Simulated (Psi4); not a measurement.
**C2H5B (BH2(vinyl)): r2SCAN/cc-pVTZ (density fitting, sweep point 3)**

Aim: the vertical electron affinity of C2H5B (BH2(vinyl)) at r2SCAN/cc-pVTZ (density fitting, sweep point 3), from 2 runs. 

The results are computed with Psi4 1.11.

**1. Starting point**

C2H5B has 8 atoms, charge 0, and is taken as a singlet. SMILES: `[H]B([H])C=C`. Geometry: relaxed at GFN2-xTB.

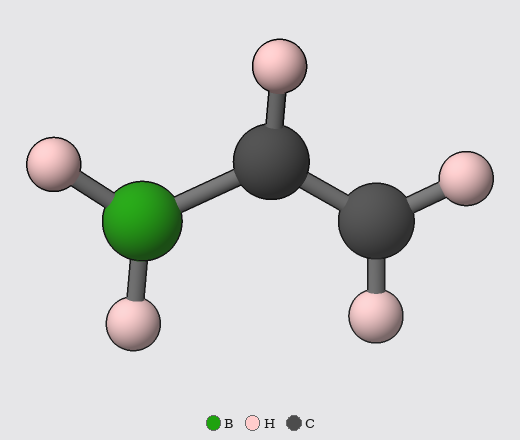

Viewed from a chosen angle; boron green, hydrogen pink, carbon dark grey.

**2. A single-point energy at r2SCAN/cc-pVTZ (density fitting, sweep point 3)**

Input file run.py:

```python
import psi4

psi4.set_memory(1600000000)
psi4.set_num_threads(1)
psi4.set_output_file('psi4.out', False)

m = psi4.geometry("""
B      0.680050     1.043480    -0.404910
H      1.352050     1.364190    -1.305900
H      0.485750     1.790660     0.473180
C      0.051370    -0.365260    -0.363800
C     -0.714000    -0.804010     0.637680
H      0.229140    -1.057580    -1.181160
H     -0.937570    -0.177460     1.486850
H     -1.146770    -1.794020     0.658070
symmetry c1
""")

psi4.set_options({
    'puream': True,
    'scf_type': 'df',
    'dft_radial_points': 99,
    'dft_spherical_points': 590,
})

energy_value = psi4.energy('r2scan/cc-pVTZ')
print(f'r2scan/cc-pVTZ energy: {energy_value:.10f} Eh')
for k, v in sorted(psi4.core.scalar_variables().items()):
    print(f'{k:45s} {v:18.10f}')
```

Run with:

```
$ python run.py
```

psi4.out:

```text
[...]
  Running in c1 symmetry.
[...]
  Nuclear repulsion =   58.129024850213071
[...]
  Multiplicity = 1
[...]
  Nalpha       = 11
  Nbeta        = 11
[...]
    Number of basis functions: 160
[...]
   @DF-RKS iter   1:  -103.65883047383036   -4.07052e-01   4.79116e-03 ADIIS/DIIS
[...]
   @DF-RKS iter   9:  -103.98160418580784   -2.00200e-08   1.45891e-07 DIIS
[...]
    Orbital Energies [Eh]
    ---------------------
    Doubly Occupied:
       1A    -10.060204     2A    -10.028889     3A     -6.618056
       4A     -0.742106     5A     -0.562892     6A     -0.471196
       7A     -0.426195     8A     -0.374334     9A     -0.303026
      10A     -0.295777    11A     -0.279267
[...]
  @DF-RKS Final Energy:  -103.98160418580784
   => Energetics <=
    Nuclear Repulsion Energy =             58.1290248502130709
    One-Electron Energy =                -252.9561964978394712
    Two-Electron Energy =                 107.5264876050744789
    DFT Exchange-Correlation Energy =     -16.6809201432559107
    Empirical Dispersion Energy =           0.0000000000000000
    VV10 Nonlocal Energy =                  0.0000000000000000
    Total Energy =                       -103.9816041858078393
[...]
 Multipole Moments:
 ------------------------------------------------------------------------------------
     Multipole            Electronic (a.u.)      Nuclear  (a.u.)        Total (a.u.)
 ------------------------------------------------------------------------------------
 L = 1.  Multiply by 2.5417464519 to convert [e a0] to [Debye]
 Dipole X            :          0.3508936           -0.6198884           -0.2689948
 Dipole Y            :          0.2416828           -0.6519094           -0.4102266
 Dipole Z            :         -0.4463103            0.6058702            0.1595598
 Magnitude           :                                                    0.5158521
[...]
```

On the terminal:

```text
r2scan/cc-pVTZ energy: -103.9816041858 Eh
CURRENT ENERGY                                   -103.9816041858
CURRENT REFERENCE ENERGY                         -103.9816041858
DD SOLVATION ENERGY                                 0.0000000000
DFT FUNCTIONAL TOTAL ENERGY                      -103.9816041858
DFT TOTAL ENERGY                                 -103.9816041858
DFT VV10 ENERGY                                     0.0000000000
DFT XC ENERGY                                     -16.6809201433
GRID ELECTRONS ALPHA                               11.0000000239
GRID ELECTRONS BETA                                11.0000000239
GRID ELECTRONS TOTAL                               22.0000000478
NUCLEAR REPULSION ENERGY                           58.1290248502
ONE-ELECTRON ENERGY                              -252.9561964978
PCM POLARIZATION ENERGY                             0.0000000000
PE ENERGY                                           0.0000000000
SCF ITERATION ENERGY                             -103.9816041858
SCF ITERATIONS                                      9.0000000000
SCF TOTAL ENERGY                                 -103.9816041858
TWO-ELECTRON ENERGY                               107.5264876051
XC GRID RADIAL POINTS                              99.0000000000
XC GRID SPHERICAL POINTS                          590.0000000000
XC GRID TOTAL POINTS                           445252.0000000000
```

Wall time 62 s (1 thread of Intel Xeon Platinum 8488C (Sapphire Rapids), shared host); peak memory 1.2 GiB.

**3. The doublet anion**

Input file c2h5b.py:

```python
import psi4

psi4.set_memory(1600000000)
psi4.set_num_threads(1)
psi4.set_output_file('output.dat', False)

geom = psi4.geometry("""
-1 2
B      0.680050     1.043480    -0.404910
H      1.352050     1.364190    -1.305900
H      0.485750     1.790660     0.473180
C      0.051370    -0.365260    -0.363800
C     -0.714000    -0.804010     0.637680
H      0.229140    -1.057580    -1.181160
H     -0.937570    -0.177460     1.486850
H     -1.146770    -1.794020     0.658070
symmetry c1
""")

psi4.set_options({
    'reference': 'uks',
    'puream': True,
    'scf_type': 'df',
    'dft_radial_points': 99,
    'dft_spherical_points': 590,
    'maxiter': 150,
})

e_tot = psi4.energy('r2scan/cc-pVTZ', molecule=geom)
print(f'r2scan/cc-pVTZ energy: {e_tot:.10f} Eh')
for k, v in sorted(psi4.core.scalar_variables().items()):
    print(f'{k:45s} {v:18.10f}')
```

Run with:

```
$ python c2h5b.py
```

output.dat:

```text
[...]
  Running in c1 symmetry.
[...]
  Nuclear repulsion =   58.129024850213071
[...]
  Multiplicity = 2
[...]
  Nalpha       = 12
  Nbeta        = 11
[...]
    Number of basis functions: 160
[...]
   @DF-UKS iter   1:  -103.40299452665630   -1.51216e-01   6.22041e-03 ADIIS/DIIS
[...]
   @DF-UKS iter  11:  -103.99062528676984   -8.31104e-08   4.16108e-07 DIIS
[...]
   @S^2 Observed:                7.722074700E-01
[...]
    Orbital Energies [Eh]
    ---------------------
    Alpha Occupied:
       1A     -9.811097     2A     -9.797403     3A     -6.343395
       4A     -0.510727     5A     -0.336655     6A     -0.243785
       7A     -0.199151     8A     -0.147931     9A     -0.067577
      10A     -0.063793    11A     -0.058667    12A      0.089702
    Alpha Virtual:
      13A      0.221142    14A      0.235368    15A      0.260327
      16A      0.289573    17A      0.312355    18A      0.348746
      19A      0.357592    20A      0.372314    21A      0.384336
      22A      0.404547    23A      0.455645    24A      0.500662
      25A      0.511346    26A      0.545590    27A      0.546927
[...]
  @DF-UKS Final Energy:  -103.99062528676984
   => Energetics <=
    Nuclear Repulsion Energy =             58.1290248502130709
    One-Electron Energy =                -258.1547444123558535
    Two-Electron Energy =                 112.9602157084119796
    DFT Exchange-Correlation Energy =     -16.9251214330390169
    Empirical Dispersion Energy =           0.0000000000000000
    VV10 Nonlocal Energy =                  0.0000000000000000
    Total Energy =                       -103.9906252867698413
[...]
 Multipole Moments:
 ------------------------------------------------------------------------------------
     Multipole            Electronic (a.u.)      Nuclear  (a.u.)        Total (a.u.)
 ------------------------------------------------------------------------------------
 L = 1.  Multiply by 2.5417464519 to convert [e a0] to [Debye]
 Dipole X            :         -0.0252248           -0.6198884           -0.6451132
 Dipole Y            :         -0.4804551           -0.6519094           -1.1323645
 Dipole Z            :         -0.3253958            0.6058702            0.2804744
 Magnitude           :                                                    1.3330740
[...]
```

On the terminal:

```text
r2scan/cc-pVTZ energy: -103.9906252868 Eh
CURRENT ENERGY                                   -103.9906252868
CURRENT REFERENCE ENERGY                         -103.9906252868
DD SOLVATION ENERGY                                 0.0000000000
DFT FUNCTIONAL TOTAL ENERGY                      -103.9906252868
DFT TOTAL ENERGY                                 -103.9906252868
DFT VV10 ENERGY                                     0.0000000000
DFT XC ENERGY                                     -16.9251214330
GRID ELECTRONS ALPHA                               11.9999999766
GRID ELECTRONS BETA                                11.0000000330
GRID ELECTRONS TOTAL                               23.0000000096
NUCLEAR REPULSION ENERGY                           58.1290248502
ONE-ELECTRON ENERGY                              -258.1547444124
PCM POLARIZATION ENERGY                             0.0000000000
PE ENERGY                                           0.0000000000
SCF ITERATION ENERGY                             -103.9906252868
SCF ITERATIONS                                     11.0000000000
SCF TOTAL ENERGY                                 -103.9906252868
TWO-ELECTRON ENERGY                               112.9602157084
XC GRID RADIAL POINTS                              99.0000000000
XC GRID SPHERICAL POINTS                          590.0000000000
XC GRID TOTAL POINTS                           445252.0000000000
```

Run time: 1.9 min. Hardware: 1 thread of Intel Xeon Platinum 8488C (Sapphire Rapids), shared host; peak memory 1.2 GiB.

**4. Results**

Level: r2SCAN/cc-pVTZ (density fitting, sweep point 3).

| quantity | value |
| --- | --- |
| singlet C2H5B: total energy | -103.98160 Eh |
| singlet C2H5B: dipole moment | 1.31 D |
| singlet C2H5B: HOMO energy | -7.60 eV |
| singlet C2H5B: LUMO energy | -2.80 eV |
| singlet C2H5B: HOMO–LUMO gap | 4.80 eV |
| doublet anion: total energy | -103.99063 Eh |
| doublet anion: HOMO energy (highest over α and β) | 2.44 eV |
| doublet anion: LUMO energy (lowest over α and β) | 4.35 eV |
| doublet anion: ⟨S²⟩ | 0.772 |
| vertical electron affinity (to the doublet anion) | 0.245 eV |

At fixed nuclei the extra electron is bound by 0.25 eV (23.7 kJ/mol). The basis has no diffuse functions, so the error can be as large as this value. The HOMO (doublet anion) lies at positive energy, 2.44 eV, as semi-local functionals often give for anions; only total energies tell whether the electron is bound.
